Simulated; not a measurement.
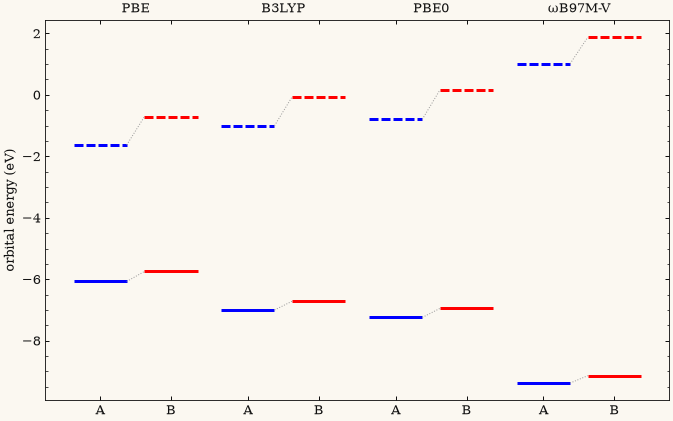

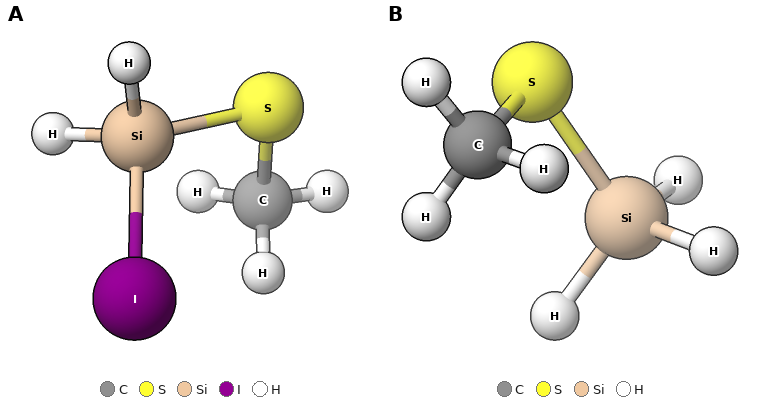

One change: A, CH₅ISSi (SMILES CS[SiH2]I), becomes B, CH₆SSi (SMILES CS[SiH3]). I on Si is replaced by H. HOMO (solid) and LUMO (dashed) computed in def2-TZVPP at PBE0-D4/def2-TZVP geometries, both minima by their frequencies, gas phase. Empty levels above zero depend strongly on the basis.

Question: What does the change do to HOMO and LUMO?

Answer: PBE: the HOMO rises by 0.33 eV, the LUMO rises by 0.92 eV, and the separation goes from 4.44 to 5.04 eV. B3LYP: the HOMO rises by 0.29 eV, the LUMO rises by 0.95 eV, and the separation goes from 6.00 to 6.66 eV. PBE0: the HOMO rises by 0.30 eV, the LUMO rises by 0.96 eV, and the separation goes from 6.45 to 7.11 eV. ωB97M-V: the HOMO rises by 0.24 eV, the LUMO rises by 0.86 eV, and the separation goes from 10.39 to 11.01 eV.

Question: Do the functionals agree on the effect?

Answer: They agree on the direction for both levels; the HOMO shift lies between 0.24 and 0.33 eV and the LUMO shift between 0.86 and 0.96 eV, while the separations themselves differ by up to 6.0 eV between functionals.

Note: core potentials past krypton; spin-orbit coupling is left out, and with I it can shift these values; one conformer of each flexible molecule.
